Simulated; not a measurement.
System: MoS₂, space group P6_3/mmc (No. 194) (cell built by us, not taken from a database).

Structure:
```
CELL_PARAMETERS angstrom
3.17302 0.00000 0.00000
-1.58651 2.74792 0.00000
0.00000 0.00000 12.56025
ATOMIC_POSITIONS crystal
Mo 0.33333 0.66667 0.25000
Mo 0.66667 0.33333 0.75000
S 0.66667 0.33333 0.37394
S 0.66667 0.33333 0.12606
S 0.33333 0.66667 0.87394
S 0.33333 0.66667 0.62606
```

Computed with an electronic-structure code: Born effective charges by linear response at the zone centre, in units of the proton charge, Cartesian axes of the given cell; DFT, r2SCAN, plane waves, PAW. Level: r2SCAN, no spin polarisation.

periodic directions 3; potentials PAW; wave cutoff 500 eV; k mesh 9×9×2.

Predict the mean Born effective charge of each atom. The cases: Mo 1; Mo 2; S 1; S 2; S 3; S 4.

Mo 1 and Mo 2 share the largest size, 0.74 e, and the charges add up to 0.00 e. Mo 1 and Mo 2 are equally anisotropic; for Mo 1: its diagonal components run from −0.88 to −0.47 e.

```json
{"atom": "Mo 1", "mean Born effective charge (e)": "-0.74", "Born charge xx (e)": "-0.877", "Born charge zz (e)": "-0.468"}
{"atom": "Mo 2", "mean Born effective charge (e)": "-0.74", "Born charge xx (e)": "-0.877", "Born charge zz (e)": "-0.468"}
{"atom": "S 1", "mean Born effective charge (e)": "0.37", "Born charge xx (e)": "0.439", "Born charge zz (e)": "0.234"}
{"atom": "S 2", "mean Born effective charge (e)": "0.37", "Born charge xx (e)": "0.439", "Born charge zz (e)": "0.234"}
{"atom": "S 3", "mean Born effective charge (e)": "0.37", "Born charge xx (e)": "0.439", "Born charge zz (e)": "0.234"}
{"atom": "S 4", "mean Born effective charge (e)": "0.37", "Born charge xx (e)": "0.439", "Born charge zz (e)": "0.234"}
```

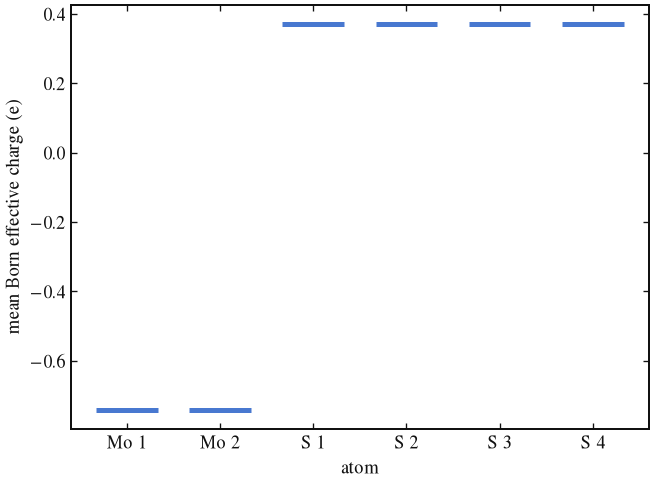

Keep in mind: empty bands loosely converged; reference bands not vouched for.

Time and hardware: the run behind this (6 atoms in its input) needed 61 s on one NVIDIA H100 GPU, with 2 threads of AMD EPYC 7R13 (Zen 3). The host was shared with other jobs. The program was a development build.
